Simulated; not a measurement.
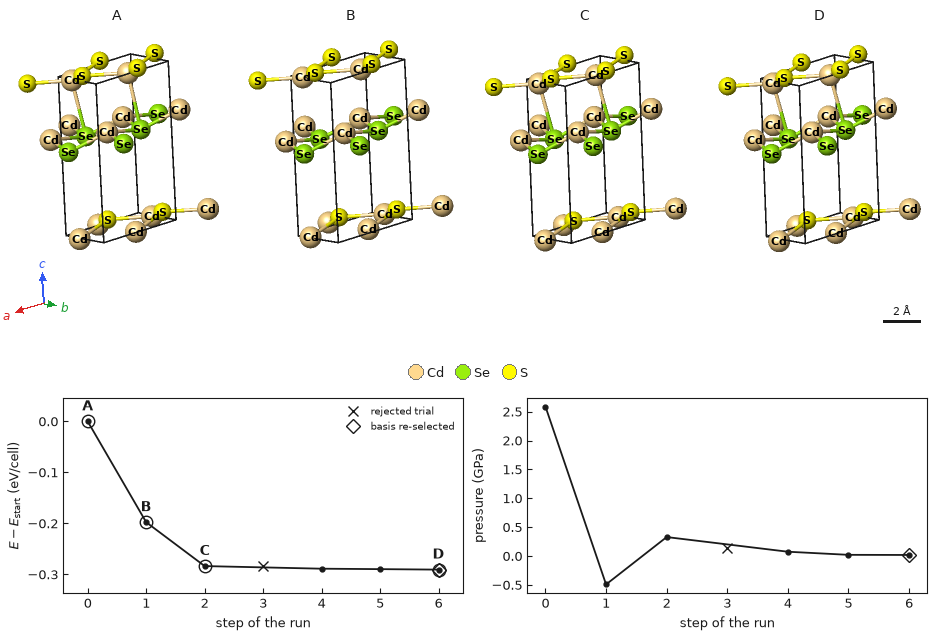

Frames of a relaxation of crystalline Cd2SeS (a generated structure, set up in P1) (coarse preliminary run), marked on the history of the run. A ball-and-stick model of the cell of the calculation, seen from a free direction.

Method: DFT PBE, scalar-relativistic, plane waves, PAW.

Input
```yaml
crystal:
  lattice:
    - [2.1090990089, -3.678487032, 0.0640742269]
    - [-6.4007110501, -3.7208726382, 0.1337932481]
    - [0.0791214137, 2.6399651384, -8.2453132202]
  atoms:
    - { symbol: Cd, position: [0.8505962823, 0.9416691548, 0.6705116578] }
    - { symbol: Cd, position: [0.373985533, 0.4475889609, 0.6760743407] }
    - { symbol: Cd, position: [0.4699812773, 0.8313927327, 0.9848057437] }
    - { symbol: Cd, position: [0.9860943174, 0.3324939994, 0.9907678857] }
    - { symbol: Se, position: [0.3023490732, 0.7701338246, 0.6022145219] }
    - { symbol: Se, position: [0.7954624948, 0.264083244, 0.6067005252] }
    - { symbol: S, position: [0.011984251, 0.6708843162, 0.0376319566] }
    - { symbol: S, position: [0.5134101311, 0.1763748875, 0.0390200883] }
basis:
  ecutwfc: 420
kpoints:
  mp_grid: { grid: [4, 2, 4] }
hamiltonian:
  xc: pbe
scf:
  occupations: { method: gaussian, width: 0.1 }
  lower_state_search: "off"
output:
  forces: true
  stress: true
  eigenvalues: true
relax:
  adjacent_minimum: "off"
  f_tol: 0.025
  max_steps: 60
  cell: { stress_tol: 0.25 }
```

Run as
```bash
dft run input.yaml --threads 1 --pin off --max-ram 2560MiB --backend cpu --events-out ev --progress --plain --runs-dir out
```

Q: Describe the path.

A: The largest move relative to the cell is that of Cd2, 0.19 Å roughly along [−3 −1 0]. By element the largest moves are Cd 0.19 Å, Se 0.15 Å, S 0.12 Å. Cell: a 4.241 → 4.333 Å (+2.2 %), b 7.405 → 7.494 Å (+1.2 %), c 8.658 → 8.608 Å (−0.6 %), α 100.3° → 100.4°, β 105.9° → 106.9°, γ 89.6° → 90.1°. Volume +2.2 %. Some distances before and after: Cd2–Se6 2.381 → 2.578 Å, Cd1–Se5 2.441 → 2.583 Å, Cd2–Se6 (another image) 2.677 → 2.583 Å, Cd4–S7 2.464 → 2.537 Å. Bond angles that change, for instance: Cd1–Se6–Cd2 119.2° → 113.1°, Cd1–Se5–Cd3 81.5° → 76.0°, Se5–Cd2–Se6 119.4° → 114.8°. The space group stays P1 (No. 1). Over 4 accepted moves (6 points after the start) the energy falls by 0.290 eV per cell of the calculation. The largest force component goes from 1.3 to 0.016 eV/Å. The pressure goes from 2.59 to 0.02 GPa. The line search rejected the trial step at point 3 of the run. At 1 point the geometry stayed and the basis and grid were re-selected for the new cell (energy shift of 1.0 meV per cell of the calculation at most each time). From step 0 to 1: Cd and Se atoms move most (0.20 Å), volume +4.3 %, energy −0.198 eV per cell of the calculation. From step 1 to 2: Cd2 moves most (0.20 Å), volume −3.0 %, energy −85.9 meV per cell of the calculation. From step 2 to 6: S7 moves most (0.04 Å), volume +1.0 %, energy −7.0 meV per cell of the calculation.

Limits of the set-up: layers or molecules are held without a dispersion correction, so their spacing is unreliable.

Time and hardware: the PBE cell relaxation behind this (8 atoms in its input) took 2.4 min of wall time on one thread of Intel Xeon 6975P-C (Granite Rapids), with a peak memory of 0.69 GiB. The host was shared, so the time is rough. The program was a development build.
